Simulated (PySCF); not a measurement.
**Single-point calculation, with input and output: As₂ (charge +1)**

System: As₂, charge +1, multiplicity 2.
Method: UKS B3LYP-D4/def2-TZVPP (PySCF 2.14.0).

The geometry comes from this level: PBE0-D4/def2-TZVPP.

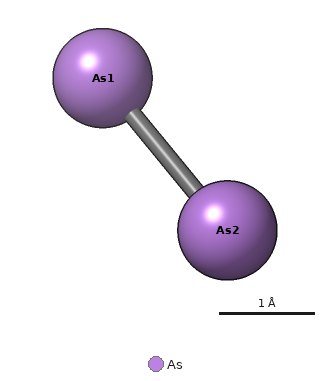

*The structure (ball-and-stick view, seen at an oblique angle; atoms are numbered from 1 in the order of the input).*

Bond lengths as drawn: As–As 2.19 Å.

Input file
```python
import json, numpy as np
from pyscf import gto, scf, dft, mp, cc, lib
mol = gto.M(atom="""
As    -0.000000     0.000000    -0.045676
As     0.000000    -0.000000     2.139866
""", basis='def2-TZVPP', charge=1, spin=1, verbose=3, max_memory=4000)
def mean_field(mol):
    mf = dft.UKS(mol, xc='b3lyp')
    mf.grids.level = 3
    mf.disp = "d4"
    mf.conv_tol = 1e-9; mf.chkfile = None; mf.max_cycle = 100
    return mf
last = {}
def solved(mol):
    mf = mean_field(mol); mf.kernel(last.get('dm'))
    if not mf.converged: mf = mf.newton().run(mf.mo_coeff, mf.mo_occ).undo_soscf()
    for _ in range(2 if mol.verbose or not last else 0):   # follow an internal instability downhill
        mo, _, stable, _ = mf.stability(return_status=True)
        if stable: break
        mf.kernel(mf.make_rdm1(mo, mf.mo_occ))
        if not mf.converged: mf = mf.newton().run(mf.mo_coeff, mf.mo_occ).undo_soscf()
    assert mf.converged
    last['dm'] = mf.make_rdm1()
    return mf
out = {}
def energy(mol, gradient=False):
    mf = out['mf'] = solved(mol)
    e = mf.e_tot
    out.update(e=e, ref=mf.e_tot)
    if not gradient: return e
    return e, mf.nuc_grad_method().kernel()
print('Total energy: %.8f Eh' % energy(mol))
mf = out.pop('mf')
out['s2'] = mf.spin_square()[0]
out['dipole'] = mf.dip_moment(unit='Debye').tolist()
out['x'] = mol.atom_coords(unit='angstrom').tolist()
json.dump(out, open('result.json', 'w'))
```

Run on 2 threads of AMD EPYC (Zen 3), 189 GiB of memory available, shared host.

Command:
```bash
OMP_NUM_THREADS=2 python input.py
```

Output
```
WARN: HOMO -0.270864531017759 >= LUMO -0.270864531017754
converged SCF energy = -4471.49683507536  <S^2> = 0.75159681  2S+1 = 2.0015962
<class 'pyscf.dft.uks.UKS'> wavefunction is stable in the internal stability analysis
Total energy: -4471.49683508 Eh
WARN: System has nonzero charge 1; the dipole moment is origin-dependent.
Location of origin: [0. 0. 0.]
Dipole moment(X, Y, Z, Debye):  0.00000,  0.00000,  5.02941
```

Results in brief

```json
{"quantity": "outcome", "value": "converged"}
{"quantity": "total energy", "value": "−121675.6275 eV"}
{"quantity": "⟨S²⟩", "value": "0.752"}
{"quantity": "SCF solution under orbital rotations", "value": "stable"}
{"quantity": "wall time", "value": "49 s (CPU time 78 s)"}
{"quantity": "peak memory", "value": "1.4 GiB"}
```
